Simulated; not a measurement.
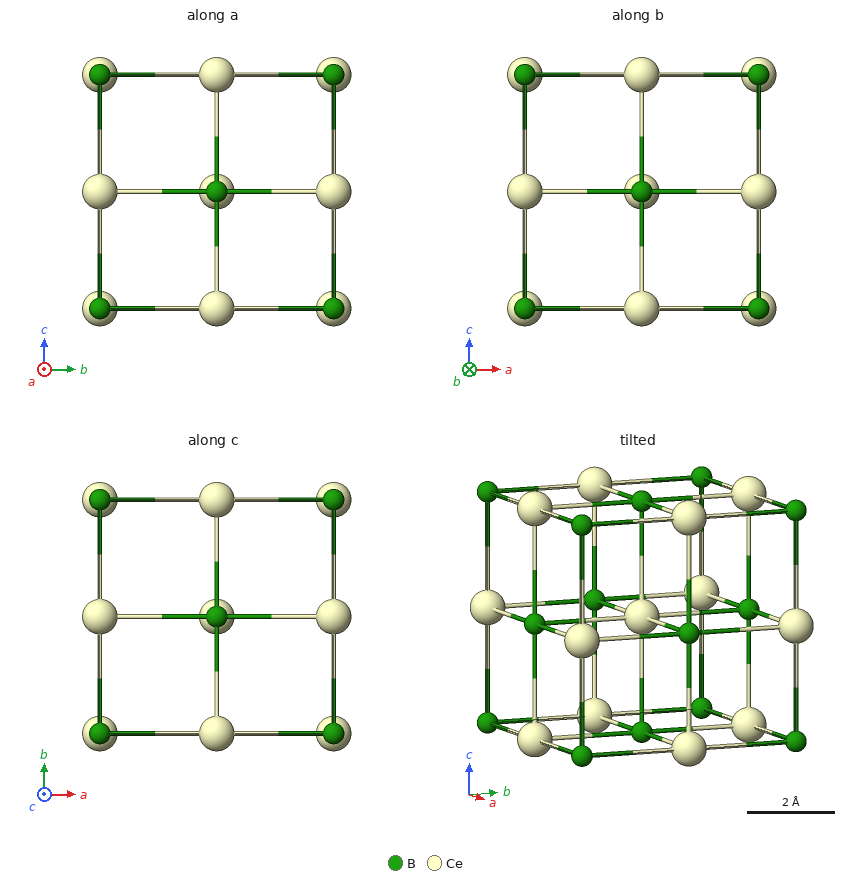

Crystal structure, ball-and-stick style, seen along the a axis, along the b axis, along the c axis and slightly off an axis. Atoms at the boundary of the conventional unit cell (the box) are drawn once for each face, edge or corner they touch.

Lattice parameters: a = 5.434 Å, b = 5.434 Å, c = 5.434 Å, α = 90.00°, β = 90.00°, γ = 90.00°. Put a along x and b in the xy plane.

Write the structure as a POSCAR file.

```
B Ce
1.0
     5.434    0.000    0.000
     0.000    5.434    0.000
     0.000    0.000    5.434
B Ce
4 4
Direct
  0.0000 0.0000 0.0000
  0.0000 0.5000 0.5000
  0.5000 0.0000 0.5000
  0.5000 0.5000 0.0000
  0.5000 0.0000 0.0000
  0.5000 0.5000 0.5000
  0.0000 0.0000 0.5000
  0.0000 0.5000 0.0000
```

The picture shows a generated cell, made by putting these elements into a known structure type (the compound may or may not exist in this form); the geometry isn't optimised. It went into a calculation with the program.

At this level of theory the cell isn't at rest (compressed, at 8 GPa), so its distances can differ from those at equilibrium, the more so the softer the solid.

The run behind this (4 atoms in its input) took 2.7 min on one thread (processor not recorded). The program was a development build.
